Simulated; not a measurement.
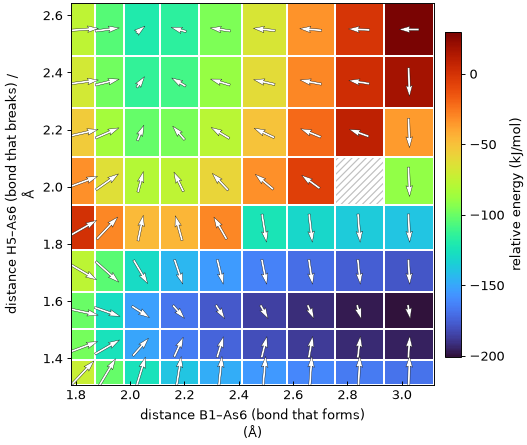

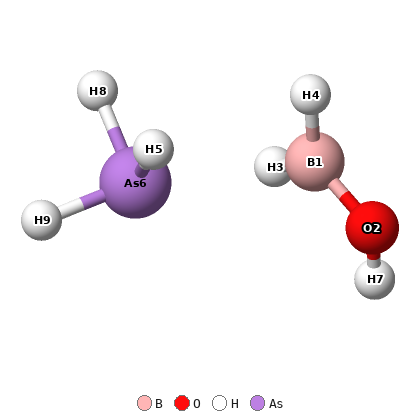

Energy landscape of the reacting system AsBH6O (fragments BH₃O + AsH₃ where the first distance is long, AsBH₆O where the second is long). First axis: distance B1–As6 (bond that forms). Second axis: distance H5–As6 (bond that breaks). Relaxed at each point: all other coordinates. The grid has 9 × 9 points. At 1 point there is no value. Points are written as (first, second). All energies are given in kJ/mol relative to a guessed transition structure relaxed with its forming and breaking bonds held. Energies and slopes of some neighbouring points disagree (a jump in structure or state, or too coarse a mesh). The reference is spin-restricted, so regions where a bond is pulled apart into radicals lie too high. All numbers below come from RKS CAM-B3LYP-D4/def2-SVP.

Drawn: one coloured cell a grid point, arrows along the force (downhill), their lengths compressed, hatched blanks where no value was computed. The second picture is the structure at the lowest point.

> What does the map say about the system?

The lowest grid point is at (3.027 Å, 1.562 Å), −201 kJ/mol from a guessed transition structure relaxed with its forming and breaking bonds held. It lies in a valley that leaves the map towards separated partners. The highest grid point, (3.027 Å, 2.550 Å), lies 230 kJ/mol above the lowest.

The whole map (80 points run) took 41 min on 1 thread of Arm Neoverse V1 (shared host).
